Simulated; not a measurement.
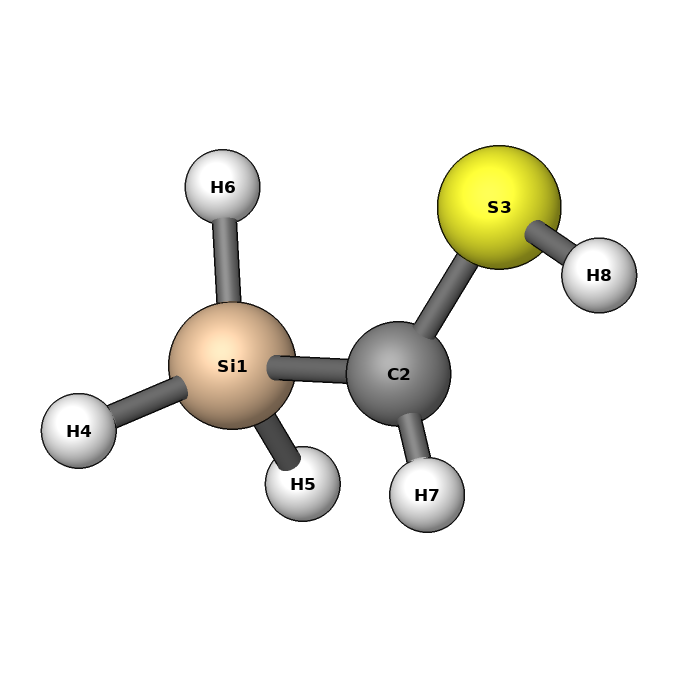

The questions are on Mulliken charges. Charge +1, singlet. Computed geometry: PBE0-D4/def2-TZVP optimisation. No frequency run is at hand to confirm it as a minimum. Properties computed with RKS PBE0-D4/def2-TZVP.

List the Mulliken charges.

```tsv
atom	value (e)
Si1	0.17
C2	−0.10
S3	0.25
H4	0.08
H5	0.08
H6	0.06
H7	0.23
H8	0.23
```

Mulliken values depend strongly on the basis set and can even reverse the polarity of a bond.

Cost: the PBE0-D4/def2-TZVP relaxation behind this (8 atoms in its input) needed 21 s of wall time on 2 threads of Arm Neoverse V2. The host was shared, so the time is rough. The program was a development build.
